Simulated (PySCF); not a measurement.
**Run report: TiSF$_{2}$, frequency calculation**

- system: TiSF$_{2}$
- method: RKS-based PBE0, Ti def2-SVP, S def2-SVP, F def2-SVP; non-relativistic Hamiltonian; density fitting (PySCF 2.14.0)

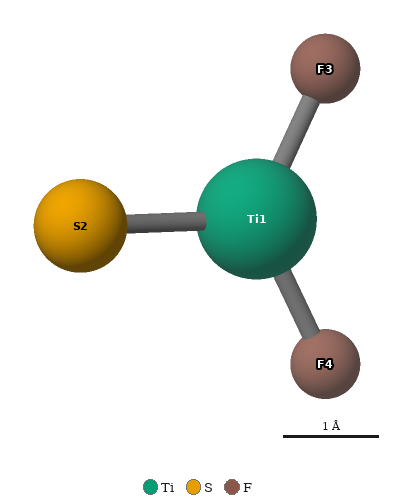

**Figure 1.** The structure (ball-and-stick view, seen at a tilt; atoms are numbered from 1 in the order of the input). Sticks mark near contacts. Bond lengths as drawn: F–Ti 1.75 Å and S–Ti 2.05 Å.

## Results in brief

| quantity | value |
| --- | --- |
| outcome | converged |
| total energy | −1446.582587 hartree |
| HOMO | −7.64 eV |
| LUMO | −3.72 eV |
| zero-point energy | 0.005852 hartree |
| dipole moment | 1.59 D |
| wavenumbers, lowest and highest | 78i and 833 cm⁻¹ |
| hardware | 2 threads of Intel Xeon @ 2.50GHz (Skylake/Cascade Lake), 189 GiB of memory available, shared host |
| wall time | 2.5 min (CPU time 2.1 min) |
| peak memory | 0.92 GiB |

## Input file
```python
from pyscf import gto, scf, dft
mol = gto.M(atom='''
Ti     0.262613     0.000000     0.139814
S     -1.547781     0.000000    -0.824035
F      0.239025     0.000000     1.894293
F      1.705025     0.000000    -0.859285''',
    basis={'Ti': 'def2-SVP', 'S': 'def2-SVP', 'F': 'def2-SVP'},
    charge=0, spin=0)
mf = dft.RKS(mol, xc='PBE0')
mf.grids.atom_grid = (75, 302)
aux = {'Ti': 'def2-universal-JKFIT', 'S': 'def2-universal-JKFIT', 'F': 'def2-universal-JKFIT'}
mf = mf.density_fit(auxbasis=aux)
mf.conv_tol = 1e-09
mf.diis_space = 10
mf.max_cycle = 60
mf.verbose = 4
mf.kernel()
```

The script is an equivalent of the set-up of the self-consistent field. The run itself was carried out by a driver, which started from the orbitals of the step before it where there was one and computed the further properties.

Run as:
```bash
OMP_NUM_THREADS=2 python axn.py task.json out
```

## Output
```
init E= -1446.58258677939
  HOMO = -0.280896811254739  LUMO = -0.136809631610717  gap/eV = 3.92081
cycle= 1 E= -1446.58258677938  delta_E= 1.14e-11  |g|= 4.7e-06  |ddm|= 4.64e-06
  HOMO = -0.280896432124619  LUMO = -0.13681130343853  gap/eV = 3.92076
Extra cycle  E= -1446.58258677927  delta_E= 1.07e-10  |g|= 1.99e-05  |ddm|= 1.9e-05
converged SCF energy = -1446.58258677927
```

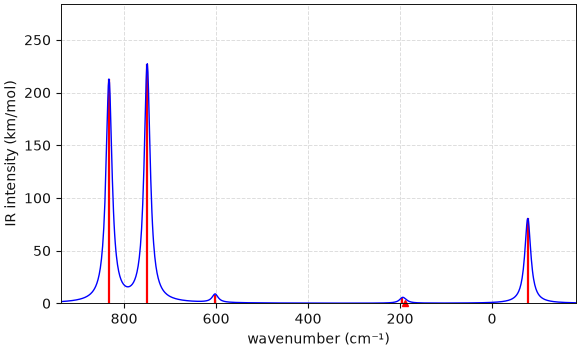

**Figure 2.** Harmonic infrared spectrum, unscaled: sticks (degenerate modes added up, dark ones marked on the axis) with a Lorentzian envelope of 16 cm⁻¹ full width, scaled to the tallest stick; imaginary modes are drawn at negative wavenumbers. 6 modes from 78i to 833 cm⁻¹, 1 imaginary beyond 8i (78i cm⁻¹): not a clean minimum; so soft a mode can be a shallow saddle, an incomplete relaxation or noise of the force constants. The strongest line is at 750 cm⁻¹ (227 km/mol). All modes, in cm⁻¹ (km/mol): 78i (81), 189 (1.4), 195 (4.6), 602 (8.1), 750 (227), 833 (212).

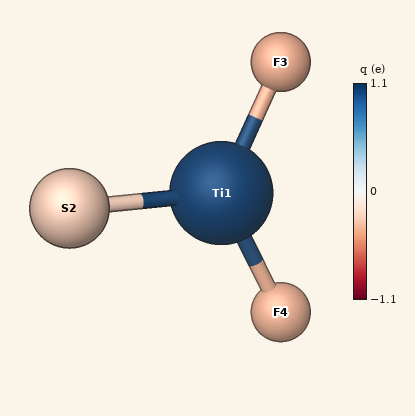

**Figure 3.** Mulliken charges, as the colour of each atom (ball-and-stick view, seen at a tilt; atoms are numbered from 1 in the order of the input). By element: Ti +1.05, S −0.25 and F −0.40 e.
